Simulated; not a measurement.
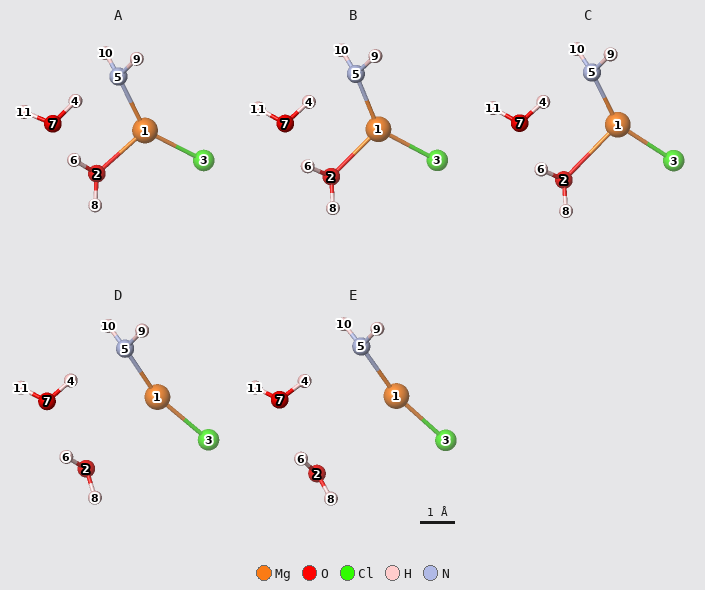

5 geometries from one relaxation of MgNH6O2Cl, in shuffled order. Style: ball-and-stick. Shown at a tilt.

The run was meant to prepare an end point of a later path (reaction) calculation, from a guessed geometry; whether the relaxed structure still is that end point isn't judged here.

Theory: RKS BHLYP-D4/def2-SVP. Set-up: no spin polarisation; force threshold 0.03 eV/Å; at most 50 steps.

Q: Order the frames from highest to lowest energy.

A: E, D, C, B, A. They are steps 0, 1, 3, 4, 11, at +1.583 eV, +1.253 eV, +0.435 eV, +0.134 eV relative to the last. After 11 geometry steps the energy has fallen by 1.583 eV. Largest force component: 1.7 eV/Å at the start, 0.017 eV/Å at the end. The atom that moves furthest after the best rigid fit is O2 (0.77 Å). Largest moves by element: O 0.77 Å, Mg 0.69 Å, H 0.62 Å, N 0.39 Å, Cl 0.25 Å. Among the contacts that change: Mg1–O2 3.354 → 1.978 Å, Mg1–H6 3.602 → 2.518 Å, Mg1–N5 2.062 → 1.974 Å, H4–O7 0.966 → 1.012 Å. New bonds form, among them: Mg1–O2 (3.35 → 1.98 Å). Bond angles that change, for instance: Cl3–Mg1–N5 168.1° → 146.8°, H6–O2–H8 105.0° → 112.3°, H4–O7–H11 103.7° → 107.0°. Among other motions, groups turn about Mg1–N5 by about 25°. The run took 29 s on 2 threads of Intel(R) Xeon(R) Platinum 8488C (Sapphire Rapids), on a shared host, peak memory 0.25 GiB.
